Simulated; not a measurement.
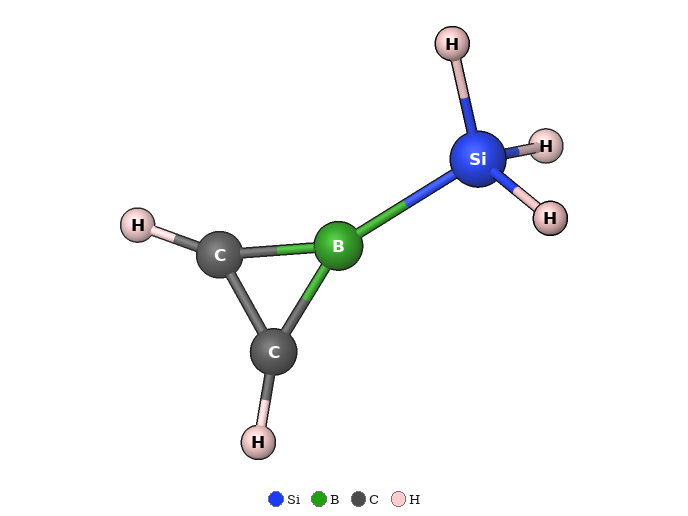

The computed structure is the end point of a PBE0-D4/def2-TZVP optimisation. No frequency run is at hand to confirm it as a minimum. Method: RKS PBE0-D4/def2-TZVPP.

Computed properties:

The species is C2H5BSi.
- HOMO energy (Kohn–Sham orbital): −8.02 eV
- LUMO energy (Kohn–Sham orbital): −0.54 eV
- HOMO–LUMO gap: 7.48 eV
- dispersion correction: −13.2 kJ/mol

Cost: the PBE0-D4/def2-TZVPP run behind this (9 atoms in its input) took 3.1 s of wall time on 2 threads of Intel Xeon Platinum 8259CL. The host was shared, and the program was a development build.
